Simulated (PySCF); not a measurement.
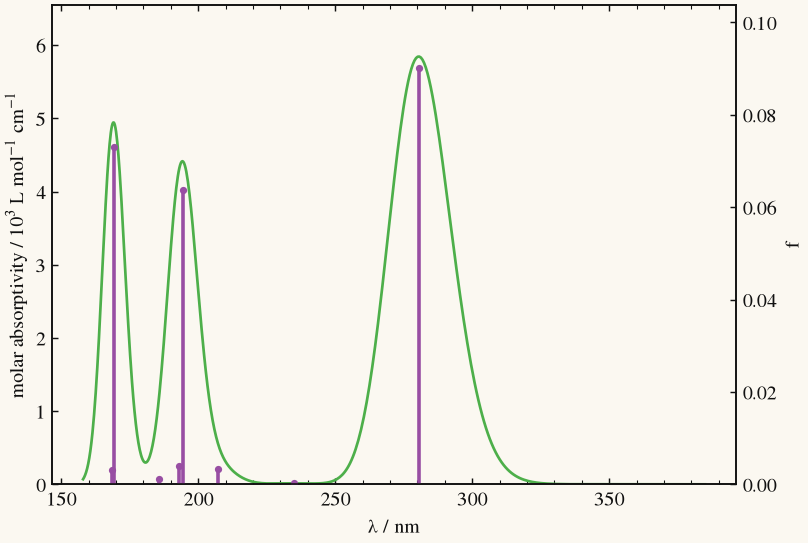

Computed absorption of C₅H₅F₃Ge, SMILES FC(F)(F)[C]1=CC=[CH][GeH2]1, singlet. Vertical TDDFT excitations, PBE0/def2-SVPD in PySCF, at a GFN2-xTB geometry (no frequency check), gas phase. The lowest 8 singlet states are shown; each is broadened by a Gaussian of 1/e half-width 0.25 eV. Sticks give oscillator strengths (right axis).

Where is the maximum of the broadened curve, and how high is it?

Answer. At about 4.4 eV (281 nm), with ε near 5800 L mol⁻¹ cm⁻¹.

Which of the computed transitions is the brightest, and what character does the calculation give it?

Answer. S1 at 4.42 eV (280 nm), f = 0.090, mainly HOMO → LUMO (97 %).

List the transitions behind the spectrum.

Answer.
```
state  E (eV)  λ (nm)      f        main character
   S1    4.42     280  0.090    HOMO → LUMO (97 %)
   S2    5.28     235  0.000  HOMO−1 → LUMO (99 %)
   S3    5.98     207  0.003  HOMO−3 → LUMO (97 %)
   S4    6.38     194  0.064  HOMO−2 → LUMO (80 %)
   S5    6.42     193  0.004  HOMO → LUMO+1 (93 %)
   S6    6.67     186  0.001  HOMO → LUMO+2 (92 %)
   S7    7.33     169  0.073  HOMO−4 → LUMO (47 %)
   S8    7.35     169  0.003  HOMO → LUMO+4 (93 %)
```

Caveats: the tight-binding geometry is rougher than a DFT one and adds to the error; core orbitals are frozen in the response.

Timing: the TDDFT PBE0/def2-SVPD run behind this (14 atoms in its input) took 78 s of wall time on one thread of Arm Neoverse V1, with a peak memory of 0.98 GiB. The host was shared with other jobs, which can slow a run.
